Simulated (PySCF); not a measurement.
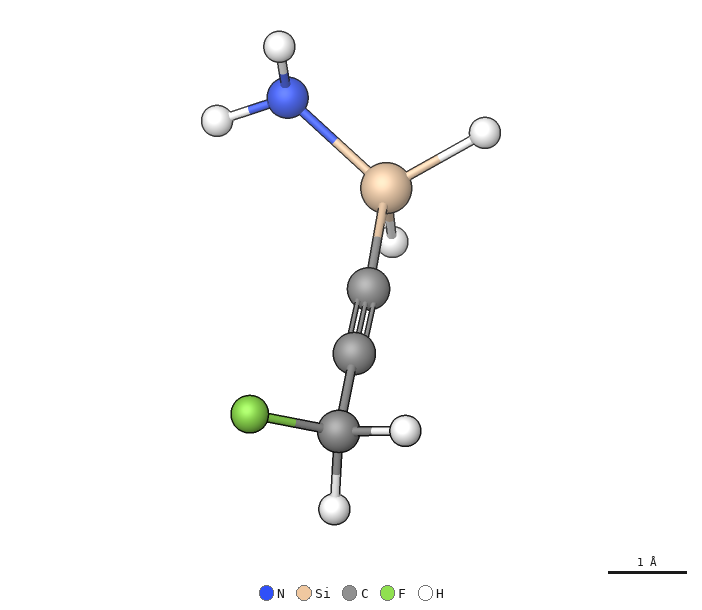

Double and triple bonds are drawn as two and three sticks.

Description:

It has 12 atoms: 3 carbon, 6 hydrogen, 1 fluorine, 1 nitrogen and 1 silicon (C₃H₆FNSi). As SMILES it reads `N[SiH2]C#CCF`. It has no ring. Among its groups: alkyne, C–F bond, Si–H bond, Si–N bond. Coordination, clear cases only: 1 Si tetrahedral; 2 C linear; 1 C tetrahedral.

More results for the same structure follow; atom numbers are the same in all pictures, views and colours differ. The computed structure is the end point of a PBE0-D3(BJ)/def2-SVP optimisation. No frequency run is at hand to confirm it as a minimum.

### Dipole moment

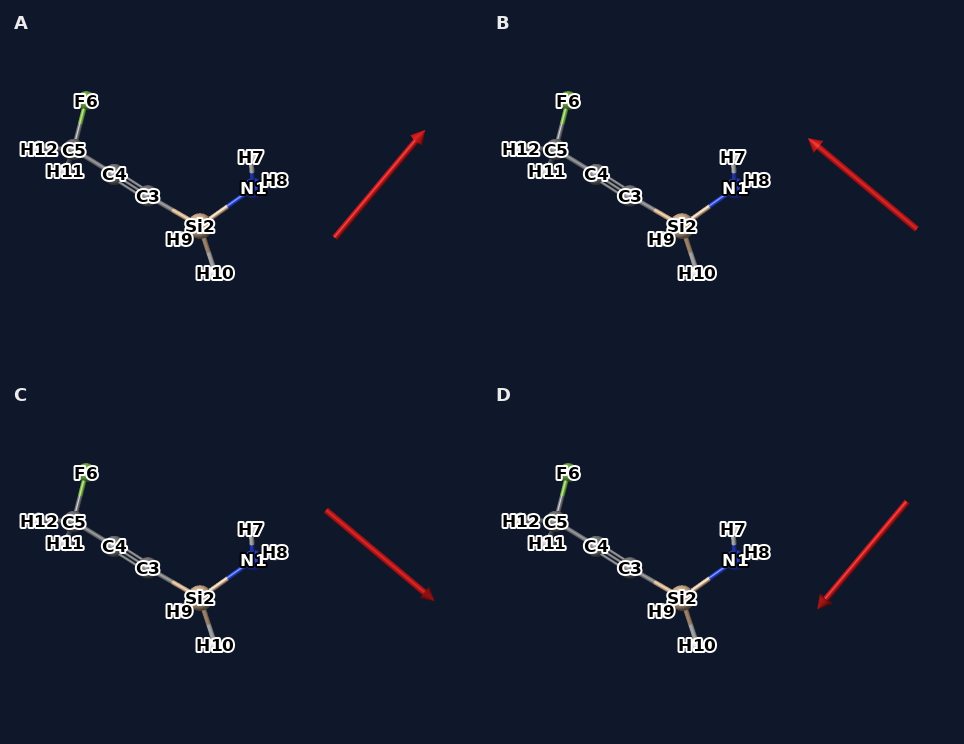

The same molecule four times, each with an arrow. No frequency run is at hand to confirm it as a minimum. Method: B3LYP/pcSseg-1, gas phase (PySCF 2.14.0).

**Which arrow points along the dipole moment, from the negative to the positive end?**

D. The dipole moment is 0.30 D; it points from the side of H7 to the side of H11 (the outermost atoms at the two ends).

### NMR shielding

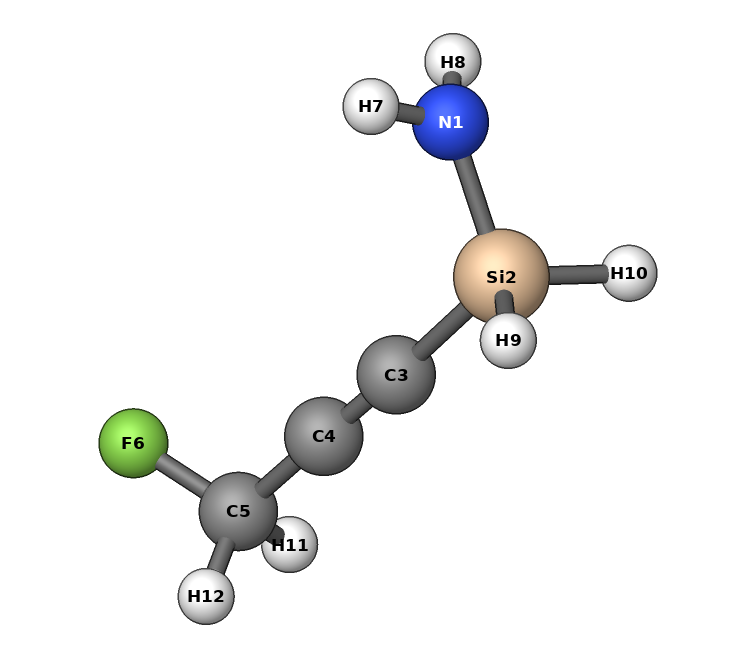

No frequency run is at hand to confirm it as a minimum. Level of theory: GIAO KT3/pcSseg-1 NMR shielding, non-relativistic, gas phase (PySCF 2.14.0). Principal shieldings σ11 ≤ σ22 ≤ σ33, span Ω = σ33 − σ11, skew κ = 3(σiso − σ22)/Ω.

Give the shielding tensors of the Si atoms.

| atom | σ11 | σ22 | σ33 | σiso | Ω | κ |
| --- | --- | --- | --- | --- | --- | --- |
| Si2 | 399.9 | 406.6 | 481.7 | 429.4 | 81.8 | 0.84 |

Shieldings and span in ppm.

### Charges

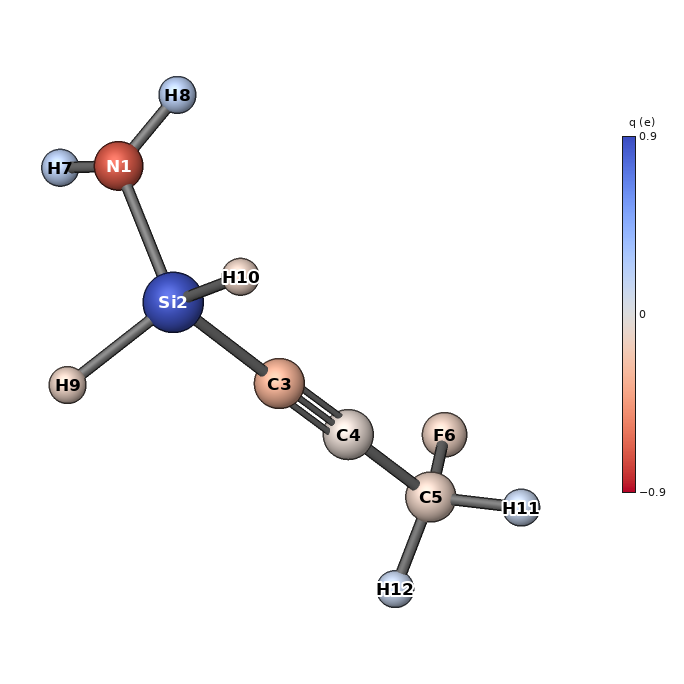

Atoms are coloured by their IAO charges. No frequency run is at hand to confirm it as a minimum. Level of theory: PBE0/STO-3G, gas phase (PySCF 2.14.0).

List the IAO charges.

| atom | value (e) |
| --- | --- |
| N1 | −0.69 |
| Si2 | 0.86 |
| C3 | −0.31 |
| C4 | −0.06 |
| C5 | −0.11 |
| F6 | −0.13 |
| H7 | 0.20 |
| H8 | 0.20 |
| H9 | −0.11 |
| H10 | −0.11 |
| H11 | 0.14 |
| H12 | 0.14 |

Wall times with 12 atoms in the input: PBE0/STO-3G NMR shielding, 3.3 s; B3LYP/pcSseg-1 NMR shielding, 11 s; KT3/pcSseg-1 NMR shielding, 16 s; PBE0-D3(BJ)/def2-SVP geometry optimisation, 53 s. They ran on one thread of Arm Neoverse V1. Each time covers all that its run computed. The hosts were shared, so the times are rough.
